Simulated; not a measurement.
# Simulated STM of Al(332), part 3 of 3

Aim: Tersoff-Hamann images and vacuum spectra of Al(332).

unnamed code; plane-wave DFT, PBE, unnamed-code PAW (the session's first sound run).

So far, work function, upper face (eV): step 2 (relaxation) 4.04; step 3 (images and spectra) 4.00.

### 5. The same run with other settings

This step: plane-wave DFT, PBE, unnamed-code PAW; Tersoff-Hamann images, but for the change named below (unnamed code).

Another changed input: it repeats the earlier run that gave the images with hamiltonian.pseudopotentials to kind: paw, source: jth, basis.ecutrho_ratio to 8 and basis.xc_grid to 2; its output block differs too.

Contents of input.yaml:

```yaml
crystal:
  lattice:
    - [2.86378246, 0.0, 0.0]
    - [0.0, 13.4323304, 0.0]
    - [0.0, 0.0, 25.6346290124]
  atoms:
    - { symbol: Al, position: [0.5, 0.54545455, 0.3315827194] }
    - { symbol: Al, position: [0.0, 0.72727273, 0.3484244475] }
    - { symbol: Al, position: [0.5, 0.90909091, 0.3652661756] }
    - { symbol: Al, position: [0.0, 0.09090909, 0.3821079036] }
    - { symbol: Al, position: [0.5, 0.27272727, 0.3989496317] }
    - { symbol: Al, position: [0.0, 0.45454545, 0.4157913597] }
    - { symbol: Al, position: [0.5, 0.63636364, 0.4326330878] }
    - { symbol: Al, position: [0.0, 0.8169475679, 0.4496164248] }
    - { symbol: Al, position: [0.5, 1.26359e-05, 0.4657557203] }
    - { symbol: Al, position: [0.0, 0.1861822512, 0.4841295189] }
    - { symbol: Al, position: [0.5, 0.3664497761, 0.4998513024] }
    - { symbol: Al, position: [0.0, 0.5485570777, 0.5150596109] }
    - { symbol: Al, position: [0.5, 0.7313131564, 0.5337072913] }
    - { symbol: Al, position: [0.0, 0.913097559, 0.5495716555] }
    - { symbol: Al, position: [0.5, 0.0962663678, 0.5650842263] }
    - { symbol: Al, position: [0.0, 0.2839037413, 0.5860402238] }
    - { symbol: Al, position: [0.5, 0.463056244, 0.5996529008] }
    - { symbol: Al, position: [0.0, 0.6413632217, 0.617622666] }
    - { symbol: Al, position: [0.5, 0.8187886566, 0.6361590885] }
    - { symbol: Al, position: [0.0, -0.0029078474, 0.6496749992] }
    - { symbol: Al, position: [0.5, 0.1774427511, 0.663166624] }
kpoints:
  mp_grid: { grid: [20, 6, 1] }
hamiltonian:
  xc: pbe
  pseudopotentials: { kind: paw, source: jth }
scf:
  occupations: { method: fermi_dirac, width: 0.05 }
  convergence: { dr2_threshold: 1.0e-09 }
  n_extra_bands: 39
efield:
  axis: 3
  dipole_correction: true
  ramp_position: 0.97
  ramp_width: 0.06
output:
  band_densities: [{ e_range: [-1.0, 0] }, { e_range: [0, 1.0] }]
  write_potential: true
  write_density: true
  volumetric_format: npy
basis:
  ecutrho_ratio: 8
  xc_grid: 2
```

Command:

```bash
$ dft run input.yaml --threads 2 --pin off --max-ram 3072MiB --backend cpu --events-out ev --progress --plain --runs-dir out
```

Numbers of over 12 decimals in the logs are rounded to 6 here.

What it wrote:

```text
Warning: <dir> the checks of this Al dataset prove no rule for summing its radial tables, as where they were carried onto another mesh than they were made on, and Gregory's rule is taken, under which a leading mesh point left out moves its sums only by what lay on the interval it spanned. That does not make them correct, and they differ from Quantum ESPRESSO's on this file; a re-export a fraction of a mesh step off can move them. hamiltonian.pseudopotentials.radial_quadrature: simpson_from_first_knot sums it by `pw.x`'s rule; on a PAW file no value gives `pw.x`'s numbers. What more to know: hamiltonian.pseudopotentials.radial_quadrature, in the input reference
[...]
Crystal: 21 atoms, lattice volume = 986.094 Å³
Basis set: ecut = 570 eV, 30585 PW (Γ), exchange–correlation on 64×300×576 points (8 copies of the dense FFT grid, shifted against one another)
Bands: 71, of which v1, the nominal top of the filled ones, is band 32 counted from 1 (31 counted from 0)
Symmetry: 2 space group operations
[...]
k-points: 44 of 120 (time reversal used)
[...]
SCF iter  14: F=-11281.991995 eV  HF=-11281.991995 eV  |F-HF|=4.73e-11  |Δ(HF+E_count)|=  2.00e-11  Δρ=1.09e-8  dr2=2.85e-11  ethr=1.00e-12  p=0.002 e·Å  D=4.47e-4 V/Å  ΔV_dip=-0.01 eV  dr2_dipole=4.84e-12  V_vac-E_F(+/−)=4.01/4.02 eV  ⟨swp⟩=2.0  Hψ=4624  notcnv=0
SCF 1 converged in 14 iterations: F = -11281.991995 eV  dr2 = 2.85e-11
[...]
SCF converged after 14 iterations
an eigenvalue changed by more than its tolerance at an iteration that met the thresholds in force, so the SCF went on 6 times, its first undamped step at iteration 9: the last check was not made
[...]
Free energy (F): -11281.991995 eV
[...]
Internal energy: -11281.907560 eV  (E = F + TS)
E sigma→0 (E₀):  -11281.949777 eV
Entropy (-TS):   -0.084435 eV (-4.021 meV/atom)
Fermi energy:    0.247674 eV
Dipole field:    D = 0.000446 V/Å  (p = 0.002428 e·Å, saw-weighted, corrected)
Work function:   Φ+ = 4.0075 eV   Φ− = 4.0189 eV
[...]
--- Band table (eV; the first three rows and the last of 44) ---
  k-point 0: bands = [... 28 lower, -0.2957, -0.2163, -0.0759, 0.2858, 0.8832, 1.3105, 1.5341, 1.9995, ... 35 higher]
  k-point 1: bands = [... 28 lower, -0.5850, -0.1046, 0.2632, 0.4793, 0.8268, 1.0889, 1.2209, 1.5175, ... 35 higher]
  k-point 2: bands = [... 28 lower, -0.3917, -0.1174, 0.2840, 0.4828, 0.5535, 0.8889, 1.0897, 1.3012, ... 35 higher]
  k-point 43: bands = [... 28 lower, -0.8272, -0.5999, -0.4068, -0.3643, -0.1643, -0.0941, -0.0501, 0.0362, ... 35 higher]
--- Band densities, each state counted as filled ---
  window                                       electrons  max residual (eV)  cut levels
  e_range: [-1, 0]                              8.883333             3.0e-7           0
  e_range: [0, 1]                              10.566667             4.8e-4           0
```

The job ended after 24 min (2 threads of Arm Neoverse N1, shared host; peak memory 2.8 GiB).

Numbers from this step:

- energy at zero smearing: -11281.9498 eV
- work function, upper face: 4.008 eV
- dipole along the normal: 0.002428 e·Å
- decay constant at -1 V: 1.127 Å⁻¹
- decay constant at +1 V: 1.025 Å⁻¹

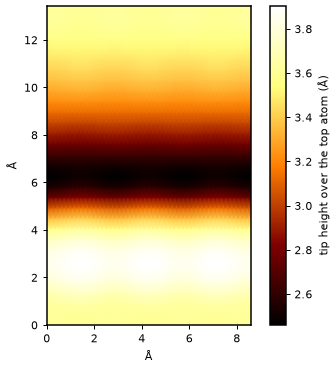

Tip height over the top atom over a1 and a2. Constant current at the density 4.445e-05 e/Å^3, sample bias -1 V. The cell is repeated, with its origin at the lower left corner.

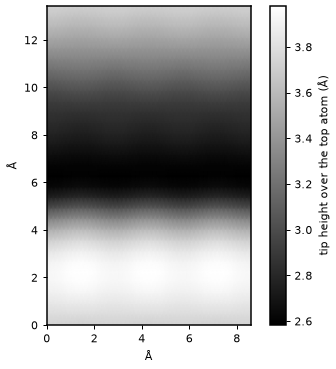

Tip height over the top atom over a1 and a2. Constant current at the density 1.254e-04 e/Å^3, sample bias +1 V. The cell is repeated, with its origin at the lower left corner.

```csv
quantity,this run,earlier run,difference
"work function, upper face (eV)",4.008,4.005,0.0027
dipole along the normal (e·Å),0.002428,0.002442,-1.4e-5
decay constant at -1 V (Å⁻¹),1.127,1.128,-5.1e-4
"corrugation at -1 V, setpoint from 3.5 Å (Å)",1.449,1.450,-0.0013
decay constant at +1 V (Å⁻¹),1.025,1.026,-0.0011
"corrugation at +1 V, setpoint from 3.5 Å (Å)",1.400,1.400,2.2e-4
```

Nothing in the table moves by 0.01 in its unit (for the dipole 0.5 % and 5e-5 e·Å). The run took 14 SCF cycles against 8.

### 6. Summary of results

```json
{"work function": "4.00 eV", "filled states, sample bias -0.3 V, setpoint the mean density at 3.5 Å": "corrugation 1.4 Å, highest over Al", "filled states, sample bias -1 V, setpoint the mean density at 3.5 Å": "corrugation 1.5 Å, highest over Al", "filled states, sample bias -2 V, setpoint the mean density at 3.5 Å": "corrugation 1.5 Å, highest over Al", "empty states, sample bias +0.3 V, setpoint the mean density at 3.5 Å": "corrugation 1.5 Å, highest 0.9 Å off the nearest upper atom (Al)", "empty states, sample bias +1 V, setpoint the mean density at 3.5 Å": "corrugation 1.4 Å, highest over Al", "empty states, sample bias +2 V, setpoint the mean density at 3.5 Å": "corrugation 1.5 Å, highest over Al"}
```

The bright spots lie over Al in the filled states and over a point to the side of Al or, by bias and height, over Al in the empty states, with corrugations from 1.4 to 1.5 Å. Between 3 and 5 Å the density falls as exp(−2κz) with κ from 0.99 to 1.17 Å⁻¹, so the current drops by a factor of 7.2 to 10 per ångström. On this stepped face the corrugation is mostly the profile of the step. The Tersoff-Hamann model takes an s-wave tip and leaves out forces between tip and sample. The in-plane cell was held at the value typed in, not relaxed.

[Logs are printed without paths, hosts, clocks, repeated set-up lines and the standing remarks that a program may print on its own settings, such as how far it seeks lower states.]

[Hosts, paths, dates, database ids (printed as entryN), source tags and the programs' standing remarks are cut or masked in the printed files.]
